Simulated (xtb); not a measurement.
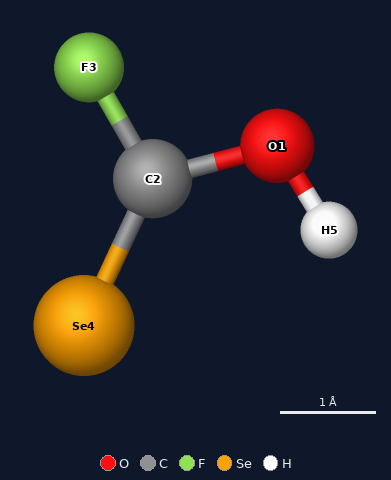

Figure 1. The structure as given in the input (ball-and-stick view, seen at a tilt; atoms are numbered from 1 in the order of the input). Bond lengths as drawn: C–F 1.35 Å, C–O 1.36 Å, C–Se 1.71 Å and H–O 1.04 Å.

# Molecular dynamics, with input and output: CHFOSe

CHFOSe, computed with GFN0-xTB (xtb 6.7.1 later snapshot).

Input (in.coord)
```
$coord angs
     0.3379160     0.9695000     0.1805890  O
     0.1548480    -0.3734260     0.0557300  C
     1.2506260    -0.9286080     0.6128600  F
    -1.1544630    -1.2453840    -0.6171880  Se
    -0.4904390     1.4273270    -0.2522230  H
$end
```

File detailed.inp
```
$md
   temp=350
   time=0.2
   step=4
   dump=8
   hmass=4
   shake=2
   nvt=false
$end
```

Run as:
```bash
xtb --input detailed.inp --gfn 0 --md --parallel 1 -- in.coord > run.log 2> xtb.err
```

The program's output
```
* xtb version 6.7.1
   ID    Z sym.   atoms
    1    8 O      1
    2    6 C      2
    3    9 F      3
    4   34 Se     4
    5    1 H      5

           -------------------------------------------------
          |                Calculation Setup                |
           -------------------------------------------------

          program call               : xtb --input detailed.inp --gfn 0 --md --parallel 1 -- in.coord
          coordinate file            : in.coord
          omp threads                :                     1

           -------------------------------------------------
          |                 G F N 0 - x T B                 |
           -------------------------------------------------

      * Hamiltonian:
        H0-scaling (s, p, d)           2.000000    2.486800    2.270000
        zeta-weighting                 1.000000
      * Dispersion:
        s8                             2.850000
        a1                             0.800000
        a2                             4.600000
        s9                             0.000000
      * Repulsion:
        kExp                           1.500000
        rExp                           1.000000
      * Coulomb:
        alpha                          0.000000
        third order                    atomic
        anisotropic                    false
      * Polar bond correction:
        rad-shift                      0.053700
        strength                      -0.012900
        en-exp                         3.484700
        en-scale                       0.509700

          ...................................................
          :                      SETUP                      :
          :.................................................:
          :  # basis functions                  24          :
          :  # atomic orbitals                  23          :
          :  # shells                           11          :
          :  # electrons                        24          :
          :  electronic temp.          300.0000000     K    :
          :  accuracy                    1.0000000          :
          :  -> integral cutoff          0.2500000E+02      :
          :  -> integral neglect         0.1000000E-07      :
          ...................................................
  Checking positiv definite overlap ...  done.

         #    Occupation            Energy/Eh            Energy/eV
      -------------------------------------------------------------
         1        2.0000           -0.8187646             -22.2797
       ...           ...                  ...                  ...
         6        2.0000           -0.4923400             -13.3973
         7        2.0000           -0.4890153             -13.3068
         8        2.0000           -0.4647832             -12.6474
         9        2.0000           -0.4363836             -11.8746
        10        2.0000           -0.4342158             -11.8156
        11        2.0000           -0.4147526             -11.2860
        12        2.0000           -0.4070356             -11.0760 (HOMO)
        13                         -0.2856519              -7.7730 (LUMO)
        14                         -0.1823306              -4.9615
        15                         -0.1714898              -4.6665
        16                         -0.0641019              -1.7443
        17                         -0.0137402              -0.3739
       ...                                ...                  ...
        23                          0.9062637              24.6607
      -------------------------------------------------------------
                  HL-Gap            0.1213837 Eh            3.3030 eV
             Fermi-level            0.0000000 Eh            0.0000 eV

 EHT (total)                   0 d,  0 h,  0 min,  0.001 sec
 EHT setup                      ...        0 min,  0.000 sec (  3.333%)
 Coordination number            ...        0 min,  0.000 sec (  1.353%)
 EEQ model density              ...        0 min,  0.000 sec (  1.814%)
 D4 Dispersion                  ...        0 min,  0.000 sec (  9.340%)
 Integral evaluation            ...        0 min,  0.000 sec ( 20.975%)
 Cholesky factorization         ...        0 min,  0.000 sec (  3.122%)
 Zeroth order Hamiltonian       ...        0 min,  0.000 sec ( 21.103%)
 Gradient calculation           ...        0 min,  0.000 sec ( 32.267%)

         :::::::::::::::::::::::::::::::::::::::::::::::::::::
         ::                     SUMMARY                     ::
         :::::::::::::::::::::::::::::::::::::::::::::::::::::
         :: total energy             -13.036680164526 Eh    ::
         :: gradient norm              0.156026983630 Eh/a0 ::
         :: HOMO-LUMO gap              3.303017431583 eV    ::
         ::.................................................::
         :: H0 energy                -13.025175723741 Eh    ::
         :: repulsion energy           0.062243577569 Eh    ::
         :: electrostat energy        -0.047240773432 Eh    ::
         :: -> Gsolv                   0.000000000000 Eh    ::
         ::    -> Gsasa                0.000000000000 Eh    ::
         ::    -> Gshift               0.000000000000 Eh    ::
         :: dispersion energy         -0.000938792704 Eh    ::
         :: short-range corr.         -0.025568452218 Eh    ::
         :: add. restraining           0.000000000000 Eh    ::
         :: total charge               0.000000000000 e     ::
         :::::::::::::::::::::::::::::::::::::::::::::::::::::

           -------------------------------------------------
          |                Property Printout                |
           -------------------------------------------------

    * Orbital Energies and Occupations

         #    Occupation            Energy/Eh            Energy/eV
      -------------------------------------------------------------
         1        2.0000           -0.8187646             -22.2797
         2        2.0000           -0.7659327             -20.8421
         3        2.0000           -0.6897537             -18.7692
         4        2.0000           -0.5694162             -15.4946
         5        2.0000           -0.5301945             -14.4273
         6        2.0000           -0.4923400             -13.3973
         7        2.0000           -0.4890153             -13.3068
         8        2.0000           -0.4647832             -12.6474
         9        2.0000           -0.4363836             -11.8746
        10        2.0000           -0.4342158             -11.8156
        11        2.0000           -0.4147526             -11.2860
        12        2.0000           -0.4070356             -11.0760 (HOMO)
        13                         -0.2856519              -7.7730 (LUMO)
        14                         -0.1823306              -4.9615
        15                         -0.1714898              -4.6665
        16                         -0.0641019              -1.7443
        17                         -0.0137402              -0.3739
        18                         -0.0125130              -0.3405
        19                          0.0675665               1.8386
        20                          0.0883330               2.4037
        21                          0.1362312               3.7070
        22                          0.2256297               6.1397
        23                          0.9062637              24.6607
      -------------------------------------------------------------
                  HL-Gap            0.1213837 Eh            3.3030 eV
             Fermi-level            0.0000000 Eh            0.0000 eV

     #   Z          covCN         q      C6AA      α(0)
     1   8          1.652    -0.440    21.475     6.268
     2   6          2.617     0.546    19.172     7.138
     3   9          0.812    -0.200    11.284     3.869
     4  34          1.018    -0.206   232.105    26.712
     5   1          0.786     0.301     0.723     1.337

 Mol. C6AA /au·bohr⁶  :        793.965541
 Mol. C8AA /au·bohr⁸  :      35458.358812
 Mol. α(0) /au        :         45.324969

Wiberg/Mayer (AO) data.
largest (>0.10) Wiberg bond orders for each atom

 ---------------------------------------------------------------------------
     #   Z sym  total        # sym  WBO       # sym  WBO       # sym  WBO
 ---------------------------------------------------------------------------
     1   8      2.549 --     2      1.317     5      0.978     4      0.183
     2   6      3.783 --     4      1.450     1      1.317     3      1.016
     3   9      1.194 --     2      1.016
     4  34      1.740 --     2      1.450     1      0.183
     5   1      1.000 --     1      0.978
 ---------------------------------------------------------------------------

Topologies differ in total number of bonds
Writing topology from bond orders to xtbtopo.mol

 dipole moment from electron density (au)
     X       Y       Z
   0.9236   2.0015   0.4810  total (Debye):    5.735

           -------------------------------------------------
          | TOTAL ENERGY              -13.036680164526 Eh   |
          | GRADIENT NORM               0.156026983630 Eh/α |
          | HOMO-LUMO GAP               3.303017431583 eV   |
           -------------------------------------------------
           -------------------------------------------------
          |               Molecular Dynamics                |
           -------------------------------------------------
 trajectories on xtb.trj or xtb.trj.<n>

 MD time /ps        :    0.20
 dt /fs             :    4.00
 SCC accuracy       :    2.00
 temperature /K     :  350.00
 max steps          :    50
 block length (av.) :  1250
 dumpstep(trj) /fs  :    8.00     2
 dumpstep(coords)/fs: 1000.00   250
 H atoms mass (amu) :     4
 # deg. of freedom  :    11
 SHAKE on. # bonds  :           4  all: T
         time (ps)    <Epot>      Ekin   <T>   T     Etot       error
      0    0.00      0.00000   0.0195    0.    0.   -13.01717    0.0000
 average properties
 Epot               :  -12.774368033731221
 Epot (accurate SCC):  -13.029681511130720
 Ekin               :   1.1461882696258578E-002
 Etot               :  -12.762906151034963
 T                  :   658.06903712646499
 normal exit of md()

------------------------------------------------------------------------
------------------------------------------------------------------------
 total:
 *  cpu-time:     0 d,  0 h,  0 min,  0.030 sec
 * ratio c/w:     1.000 speedup
 SCF:
 *  cpu-time:     0 d,  0 h,  0 min,  0.001 sec
 * ratio c/w:     0.999 speedup
 MD:
 *  cpu-time:     0 d,  0 h,  0 min,  0.024 sec
 * ratio c/w:     1.000 speedup
```

Standard error
```
normal termination of xtb
```

Trajectory as extended XYZ (Å, eV, eV/Å), 25 frames, from step=0 to step=24
```
5
Properties=species:S:1:pos:R:3 step=0 time_fs=0.0 energy=-354.74614
O     0.3379    0.9695    0.1806
C     0.1548   -0.3734    0.0557
F     1.2506   -0.9286    0.6129
Se   -1.1545   -1.2454   -0.6172
H    -0.4904    1.4273   -0.2522
5
Properties=species:S:1:pos:R:3 step=1 time_fs=8.0 energy=-354.67021
O     0.3935    0.9813    0.1516
C     0.0943   -0.3451    0.0892
F     1.2065   -0.8938    0.6195
Se   -1.1599   -1.2626   -0.6267
H    -0.3939    1.6123   -0.1032
5
Properties=species:S:1:pos:R:3 step=2 time_fs=16.0 energy=-354.53314
O     0.4399    0.9928    0.1342
C     0.0488   -0.3104    0.1012
F     1.1664   -0.8755    0.6023
Se   -1.1575   -1.2800   -0.6284
H    -0.3006    1.7186    0.0454
5
Properties=species:S:1:pos:R:3 step=3 time_fs=24.0 energy=-354.43836
O     0.4735    1.0115    0.1283
C     0.0227   -0.2721    0.0868
F     1.1209   -0.8755    0.5859
Se   -1.1519   -1.2917   -0.6260
H    -0.2500    1.7594    0.1443
5
Properties=species:S:1:pos:R:3 step=4 time_fs=32.0 energy=-354.41376
O     0.4881    1.0348    0.1327
C     0.0234   -0.2419    0.0509
F     1.0807   -0.8959    0.5741
Se   -1.1450   -1.2961   -0.6205
H    -0.2556    1.7612    0.1808
5
Properties=species:S:1:pos:R:3 step=5 time_fs=40.0 energy=-354.44087
O     0.4793    1.0544    0.1449
C     0.0490   -0.2296    0.0080
F     1.0566   -0.9292    0.5689
Se   -1.1388   -1.2928   -0.6136
H    -0.3062    1.7371    0.1507
5
Properties=species:S:1:pos:R:3 step=6 time_fs=48.0 energy=-354.50804
O     0.4477    1.0615    0.1615
C     0.0883   -0.2382   -0.0233
F     1.0582   -0.9638    0.5702
Se   -1.1350   -1.2819   -0.6078
H    -0.3790    1.6848    0.0561
5
Properties=species:S:1:pos:R:3 step=7 time_fs=56.0 energy=-354.61153
O     0.3976    1.0527    0.1780
C     0.1278   -0.2654   -0.0281
F     1.0906   -0.9907    0.5772
Se   -1.1353   -1.2652   -0.6047
H    -0.4470    1.5987   -0.0895
5
Properties=species:S:1:pos:R:3 step=8 time_fs=64.0 energy=-354.70281
O     0.3347    1.0293    0.1890
C     0.1584   -0.3067   -0.0020
F     1.1499   -1.0054    0.5880
Se   -1.1393   -1.2447   -0.6050
H    -0.4888    1.4828   -0.2573
5
Properties=species:S:1:pos:R:3 step=9 time_fs=72.0 energy=-354.70316
O     0.2689    0.9932    0.1901
C     0.1763   -0.3573    0.0483
F     1.2225   -1.0059    0.5997
Se   -1.1456   -1.2230   -0.6079
H    -0.5008    1.3535   -0.4106
5
Properties=species:S:1:pos:R:3 step=10 time_fs=80.0 energy=-354.58366
O     0.2157    0.9492    0.1828
C     0.1825   -0.4093    0.1060
F     1.2898   -0.9921    0.6096
Se   -1.1521   -1.2034   -0.6120
H    -0.4974    1.2322   -0.5204
5
Properties=species:S:1:pos:R:3 step=11 time_fs=88.0 energy=-354.42736
O     0.1922    0.9097    0.1749
C     0.1813   -0.4511    0.1493
F     1.3361   -0.9674    0.6177
Se   -1.1583   -1.1903   -0.6164
H    -0.4963    1.1394   -0.5710
5
Properties=species:S:1:pos:R:3 step=12 time_fs=96.0 energy=-354.37966
O     0.2068    0.8895    0.1727
C     0.1779   -0.4712    0.1614
F     1.3544   -0.9396    0.6260
Se   -1.1647   -1.1877   -0.6205
H    -0.5059    1.0983   -0.5564
5
Properties=species:S:1:pos:R:3 step=13 time_fs=104.0 energy=-354.47998
O     0.2519    0.8931    0.1739
C     0.1757   -0.4653    0.1389
F     1.3450   -0.9185    0.6355
Se   -1.1704   -1.1962   -0.6236
H    -0.5230    1.1336   -0.4778
5
Properties=species:S:1:pos:R:3 step=14 time_fs=112.0 energy=-354.63080
O     0.3070    0.9145    0.1709
C     0.1750   -0.4377    0.0908
F     1.3106   -0.9117    0.6432
Se   -1.1727   -1.2123   -0.6243
H    -0.5328    1.2495   -0.3445
5
Properties=species:S:1:pos:R:3 step=15 time_fs=120.0 energy=-354.71065
O     0.3542    0.9472    0.1598
C     0.1716   -0.3957    0.0349
F     1.2549   -0.9208    0.6432
Se   -1.1693   -1.2313   -0.6220
H    -0.5142    1.4107   -0.1782
5
Properties=species:S:1:pos:R:3 step=16 time_fs=128.0 energy=-354.67419
O     0.3913    0.9875    0.1458
C     0.1575   -0.3445   -0.0084
F     1.1852   -0.9407    0.6300
Se   -1.1604   -1.2499   -0.6174
H    -0.4636    1.5578   -0.0187
5
Properties=species:S:1:pos:R:3 step=17 time_fs=136.0 energy=-354.57803
O     0.4269    1.0284    0.1363
C     0.1268   -0.2895   -0.0234
F     1.1136   -0.9625    0.6033
Se   -1.1487   -1.2660   -0.6125
H    -0.4051    1.6521    0.0938
5
Properties=species:S:1:pos:R:3 step=18 time_fs=144.0 energy=-354.47244
O     0.4627    1.0583    0.1340
C     0.0832   -0.2412   -0.0067
F     1.0552   -0.9777    0.5697
Se   -1.1374   -1.2779   -0.6089
H    -0.3622    1.6929    0.1406
5
Properties=species:S:1:pos:R:3 step=19 time_fs=152.0 energy=-354.39062
O     0.4870    1.0685    0.1389
C     0.0423   -0.2132    0.0298
F     1.0258   -0.9818    0.5410
Se   -1.1303   -1.2838   -0.6076
H    -0.3367    1.7043    0.1230
5
Properties=species:S:1:pos:R:3 step=20 time_fs=160.0 energy=-354.41159
O     0.4869    1.0609    0.1516
C     0.0225   -0.2157    0.0672
F     1.0361   -0.9765    0.5288
Se   -1.1307   -1.2835   -0.6093
H    -0.3196    1.7108    0.0506
5
Properties=species:S:1:pos:R:3 step=21 time_fs=168.0 energy=-354.53872
O     0.4585    1.0422    0.1718
C     0.0334   -0.2482    0.0897
F     1.0845   -0.9653    0.5374
Se   -1.1389   -1.2773   -0.6131
H    -0.3058    1.7087   -0.0623
5
Properties=species:S:1:pos:R:3 step=22 time_fs=176.0 energy=-354.66154
O     0.4090    1.0146    0.1970
C     0.0717   -0.2996    0.0881
F     1.1543   -0.9493    0.5625
Se   -1.1517   -1.2656   -0.6173
H    -0.3017    1.6655   -0.1958
5
Properties=species:S:1:pos:R:3 step=23 time_fs=184.0 energy=-354.70776
O     0.3512    0.9780    0.2226
C     0.1251   -0.3547    0.0634
F     1.2234   -0.9304    0.5943
Se   -1.1639   -1.2487   -0.6197
H    -0.3182    1.5548   -0.3272
5
Properties=species:S:1:pos:R:3 step=24 time_fs=192.0 energy=-354.64628
O     0.2939    0.9374    0.2395
C     0.1783   -0.4027    0.0312
F     1.2769   -0.9148    0.6231
Se   -1.1713   -1.2287   -0.6197
H    -0.3569    1.3910   -0.4341
```

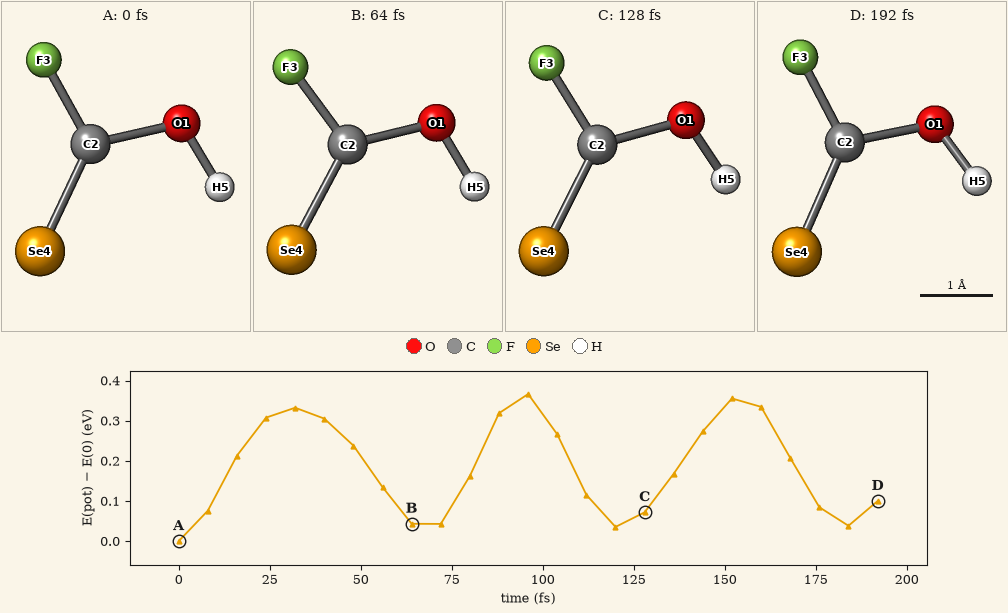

Figure 2. Frames of the molecular dynamics (ball-and-stick, seen at a tilt) above the curves, on which the letters mark them. The trajectory kept here has 25 frames over 192 fs. The potential energy ends 0.100 eV above its first value. After an unweighted best fit of the last frame on the first, the root-mean-square displacement is 0.09 Å, and O1 has moved furthest (0.14 Å).

Key numbers

- outcome: finished
- trajectory: 25 frames kept, 192 fs
- electrons treated: 24
- potential energy (first step): −13.036680 hartree
- dispersion energy (first step): −0.000939 hartree
- basis functions (first step): 24
- hardware: 1 thread of Arm Neoverse V2, 24 GiB of memory available, shared host
- peak memory: 0.073 GiB

Notes

So short a trajectory is not equilibrated.
